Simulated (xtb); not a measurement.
# A workflow on CH7BO2Si (SMILES BC(O)(O)[SiH3])

Wanted: an optimisation with harmonic vibrations (singlet CH7BO2Si, GFN2-xTB), then an optimisation with harmonic vibrations (singlet TlBr, GFN2-xTB), then an optimisation with harmonic vibrations (singlet CH7BBrO2SiTl, GFN2-xTB) of CH7BO2Si and its partners. 

The results are computed with xtb 6.7.1.

## Step 1: The molecule

CH7BO2Si has 12 atoms, charge 0, and is taken as a singlet. As SMILES, `BC(O)(O)[SiH3]`. Geometry: a rough force-field guess. This is one conformer, not always the lowest. The run starts from this shape.

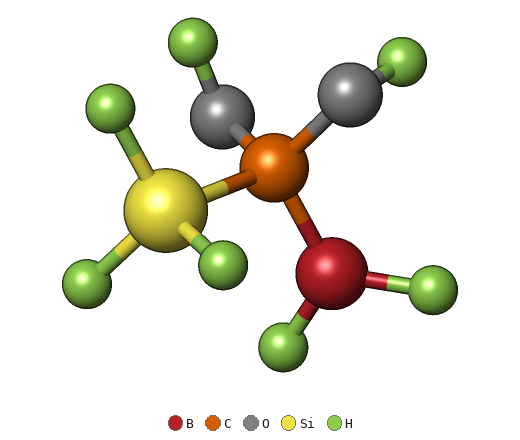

The structure, seen from a chosen angle (boron red, carbon orange, oxygen grey, silicon yellow, hydrogen green).

## Step 2: An optimisation with harmonic vibrations at GFN2-xTB (run 1)

mol.coord

```
$coord
     -2.422439919158      1.603432616745     -0.275900014195  b
     -0.381346731949     -0.217129531720      0.646286334622  c
     -1.473419459371     -2.643159930514      0.838849426721  o
      0.749465381027      0.626822155538      2.969515632237  o
      2.233089361470     -0.236593710803     -1.790704475695  si
     -3.070804952517      3.498072029295      0.927855527191  h
     -3.529819428188      1.313548629227     -2.216459771574  h
     -0.031180481056     -3.704052176879      1.642927892750  h
     -0.694096405575      0.324654948211      4.363188649148  h
      3.282265305863      2.340614777961     -1.966826950511  h
      1.211503418498     -1.065238616452     -4.170247611824  h
      4.272292822554     -1.945473045302     -0.904044978021  h
$end
```

Started as:

```
$ xtb mol.coord --ohess tight -P 1 > xtb.out
```

The program printed:

```text
* xtb version 6.7.1
[...]
          :  # basis functions                  33          :
[...]
          :  # electrons                        30          :
[...]
          :  Hamiltonian                  GFN2-xTB          :
[...]
          :  net charge                          0          :
          :  unpaired electrons                  0          :
[...]
   *** convergence criteria satisfied after 13 iterations ***
[...]
   *** GEOMETRY OPTIMIZATION CONVERGED AFTER 21 ITERATIONS ***
[...]
   *** convergence criteria satisfied after 3 iterations ***
[...]
         ::                     SUMMARY                     ::
         :::::::::::::::::::::::::::::::::::::::::::::::::::::
         :: total energy             -16.778647418315 Eh    ::
         :: gradient norm              0.000100149644 Eh/a0 ::
         :: HOMO-LUMO gap              3.412080990093 eV    ::
         ::.................................................::
         :: SCC energy               -16.901068739142 Eh    ::
         :: -> isotropic ES            0.081727016394 Eh    ::
         :: -> anisotropic ES          0.003143453799 Eh    ::
         :: -> anisotropic XC         -0.005421465900 Eh    ::
         :: -> dispersion             -0.007096293404 Eh    ::
         :: repulsion energy           0.122421320827 Eh    ::
         :: add. restraining           0.000000000000 Eh    ::
         :: total charge              -0.000000000000 e     ::
         :::::::::::::::::::::::::::::::::::::::::::::::::::::
[...]
          | TOTAL ENERGY              -16.778647418319 Eh   |
          | TOTAL ENTHALPY            -16.691932234354 Eh   |
          | TOTAL FREE ENERGY         -16.732133144528 Eh   |
          | GRADIENT NORM               0.000100054902 Eh/α |
[...]
```

Standard error:

```text
normal termination of xtb
```

It also wrote vibspectrum:

```text
$vibrational spectrum
#  mode     symmetry     wave number   IR intensity    selection rules
#                         cm**(-1)      (km*mol⁻¹)        IR
     1                      -0.00         0.00000          -
     2                       0.00         0.00000          -
     3                       0.00         0.00000          -
     4                       0.00         0.00000          -
     5                       0.00         0.00000          -
     6                       0.00         0.00000          -
     7        a            114.05         1.19898         YES
     8        a            149.06         6.23109         YES
     9        a            164.12         4.32178         YES
    10        a            202.60        65.54130         YES
    11        a            302.68        29.61452         YES
    12        a            320.06         2.50280         YES
    13        a            369.62       110.22654         YES
    14        a            433.92        10.68871         YES
    15        a            483.24        87.04258         YES
    16        a            540.93        22.21366         YES
    17        a            549.50        43.18742         YES
    18        a            636.06        65.35156         YES
    19        a            731.21       139.30846         YES
    20        a            774.44       182.21489         YES
    21        a            783.71       230.11051         YES
    22        a            802.38       178.65112         YES
    23        a            810.11        90.87539         YES
    24        a            817.77       192.04523         YES
    25        a           1027.08        80.48821         YES
    26        a           1118.30       166.61411         YES
    27        a           1181.64       104.36385         YES
    28        a           1196.47        45.93458         YES
    29        a           1324.58        40.83331         YES
    30        a           2250.52       272.58245         YES
    31        a           2286.78       232.71039         YES
    32        a           2302.66       336.83177         YES
    33        a           2646.46       106.51989         YES
    34        a           2704.95       127.29423         YES
    35        a           3502.72        12.87629         YES
    36        a           3542.13        23.06386         YES
$end
```

Wall time 0.67 s (1 thread of AMD EPYC 7R43 (Zen 3), shared host).

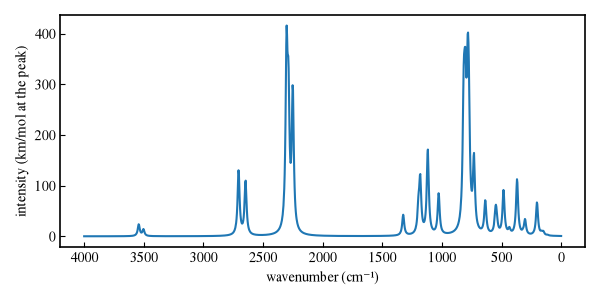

Harmonic infrared spectrum, unscaled, lines broadened by 10 cm⁻¹.

## Step 3: TlBr: an optimisation with harmonic vibrations at GFN2-xTB (run 2)

coord

```
$coord
      0.000000000000      0.000000000000      0.000000000000  br
      0.000000000000      0.000000000000      4.947662042234  tl
$end
```

Started as:

```
$ xtb coord --uhf 0 --ohess tight --parallel 1 | tee coord.out
```

The program printed:

```text
* xtb version 6.7.1
[...]
          :  # basis functions                  14          :
[...]
          :  # electrons                        10          :
[...]
          :  Hamiltonian                  GFN2-xTB          :
[...]
          :  net charge                          0          :
          :  unpaired electrons                  0          :
[...]
   *** convergence criteria satisfied after 10 iterations ***
[...]
   *** GEOMETRY OPTIMIZATION CONVERGED AFTER 6 ITERATIONS ***
[...]
   *** convergence criteria satisfied after 3 iterations ***
[...]
         ::                     SUMMARY                     ::
         :::::::::::::::::::::::::::::::::::::::::::::::::::::
         :: total energy              -5.751867510095 Eh    ::
         :: gradient norm              0.000077016180 Eh/a0 ::
         :: HOMO-LUMO gap              6.126932728852 eV    ::
         ::.................................................::
         :: SCC energy                -5.751935367623 Eh    ::
         :: -> isotropic ES            0.022570578115 Eh    ::
         :: -> anisotropic ES          0.005299659399 Eh    ::
         :: -> anisotropic XC         -0.008361440102 Eh    ::
         :: -> dispersion             -0.000963973851 Eh    ::
         :: repulsion energy           0.000067857529 Eh    ::
         :: add. restraining           0.000000000000 Eh    ::
         :: total charge               0.000000000000 e     ::
         :::::::::::::::::::::::::::::::::::::::::::::::::::::
[...]
          | TOTAL ENERGY               -5.751867510095 Eh   |
          | TOTAL ENTHALPY             -5.747570452164 Eh   |
          | TOTAL FREE ENERGY          -5.778121925151 Eh   |
          | GRADIENT NORM               0.000077015894 Eh/α |
[...]
```

Standard error:

```text
normal termination of xtb
```

Wall time 0.072 s (1 thread of AMD EPYC 7R43 (Zen 3), shared host).

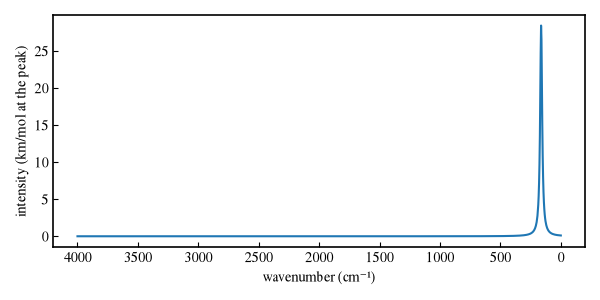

Harmonic infrared spectrum, unscaled, lines broadened by 10 cm⁻¹.

## Step 4: CH7BBrO2SiTl: an optimisation with harmonic vibrations at GFN2-xTB (run 3)

xcontrol

```
$chrg 0
$spin 0
$end
```

mol.coord

```
$coord
     -2.434571960878      1.612144254179     -0.281266836389  b
     -0.393478773670     -0.208417894285      0.640919512428  c
     -1.485551501091     -2.634448293080      0.833482604527  o
      0.737333339306      0.635533792973      2.964148810043  o
      2.220957319750     -0.227882073369     -1.796071297889  si
     -3.082936994237      3.506783666729      0.922488704997  h
     -3.541951469909      1.322260266662     -2.221826593768  h
     -0.043312522776     -3.695340539444      1.637561070556  h
     -0.706228447295      0.333366585645      4.357821826955  h
      3.270133264142      2.349326415396     -1.972193772704  h
      1.199371376777     -1.056526979017     -4.175614434018  h
      4.260160780834     -1.936761407868     -0.909411800215  h
     10.820590686868     -2.627040566671      0.858899420904  br
      6.991457537800     -4.537081247137      3.342623158283  tl
$end
```

Started as:

```
$ xtb mol.coord --ohess tight --input xcontrol > run.log
```

The program printed:

```text
* xtb version 6.7.1
[...]
          :  # basis functions                  47          :
[...]
          :  # electrons                        40          :
[...]
          :  Hamiltonian                  GFN2-xTB          :
[...]
          :  net charge                          0          :
          :  unpaired electrons                  0          :
[...]
   *** convergence criteria satisfied after 14 iterations ***
[...]
   *** GEOMETRY OPTIMIZATION CONVERGED AFTER 81 ITERATIONS ***
[...]
   *** convergence criteria satisfied after 3 iterations ***
[...]
         ::                     SUMMARY                     ::
         :::::::::::::::::::::::::::::::::::::::::::::::::::::
         :: total energy             -22.577677999963 Eh    ::
         :: gradient norm              0.000233246440 Eh/a0 ::
         :: HOMO-LUMO gap              2.676289923779 eV    ::
         ::.................................................::
         :: SCC energy               -22.696229796617 Eh    ::
         :: -> isotropic ES            0.093261620018 Eh    ::
         :: -> anisotropic ES          0.005421014000 Eh    ::
         :: -> anisotropic XC         -0.014820835880 Eh    ::
         :: -> dispersion             -0.013928931580 Eh    ::
         :: repulsion energy           0.118551796654 Eh    ::
         :: add. restraining           0.000000000000 Eh    ::
         :: total charge              -0.000000000000 e     ::
         :::::::::::::::::::::::::::::::::::::::::::::::::::::
[...]
          | TOTAL ENERGY              -22.577677999978 Eh   |
          | TOTAL ENTHALPY            -22.484857088746 Eh   |
          | TOTAL FREE ENERGY         -22.536767746925 Eh   |
          | GRADIENT NORM               0.000233299436 Eh/α |
[...]
```

Standard error:

```text
normal termination of xtb
```

Run time: 2.4 s. Hardware: 1 thread of AMD EPYC 7R43 (Zen 3), shared host.

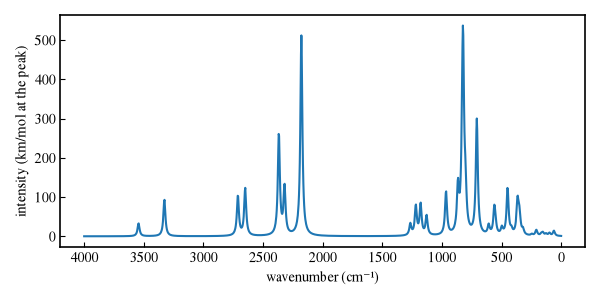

Harmonic infrared spectrum, unscaled, lines broadened by 10 cm⁻¹.

## Step 5: Outcome

| quantity | value |
| --- | --- |
| run 1, GFN2-xTB: total energy at the end | -16.77865 Eh |
| run 1, GFN2-xTB: dipole moment | 1.36 D |
| run 1, GFN2-xTB: HOMO energy | -10.00 eV |
| run 1, GFN2-xTB: LUMO energy | -6.59 eV |
| run 1, GFN2-xTB: HOMO–LUMO gap | 3.41 eV |
| run 1, GFN2-xTB: dispersion energy | -18.63 kJ/mol |
| run 1, GFN2-xTB: mean polarisability (D4 model) | 65.9 bohr³ |
| run 1, GFN2-xTB: lowest harmonic wavenumber | 114 cm⁻¹ |
| run 1, GFN2-xTB: highest harmonic wavenumber | 3542 cm⁻¹ |
| run 1, GFN2-xTB: zero-point energy | 203.8 kJ/mol |
| TlBr: total energy at the end | -5.75187 Eh |
| TlBr: dipole moment | 8.77 D |
| TlBr: HOMO energy | -9.75 eV |
| TlBr: LUMO energy | -3.62 eV |
| TlBr: HOMO–LUMO gap | 6.13 eV |
| TlBr: bond length | 2.701 Å |
| TlBr: dispersion energy | -2.53 kJ/mol |
| TlBr: mean polarisability (D4 model) | 88.6 bohr³ |
| TlBr: harmonic wavenumber | 163 cm⁻¹ |
| TlBr: zero-point energy | 1.0 kJ/mol |
| CH7BBrO2SiTl: total energy at the end | -22.57768 Eh |
| CH7BBrO2SiTl: dipole moment | 7.21 D |
| CH7BBrO2SiTl: HOMO energy | -9.52 eV |
| CH7BBrO2SiTl: LUMO energy | -6.84 eV |
| CH7BBrO2SiTl: HOMO–LUMO gap | 2.68 eV |
| CH7BBrO2SiTl: dispersion energy | -36.57 kJ/mol |

All 30 modes (run 1, GFN2-xTB) are real, so the shape is a minimum at this level. The one mode (TlBr) is real, so the shape is a minimum at this level. All 36 modes (CH7BBrO2SiTl) are real, though the softest (30 cm⁻¹) is within numerical noise. Mulliken charges (CH7BBrO2SiTl) run from -0.55 on Br13 to +0.48 on Si5.
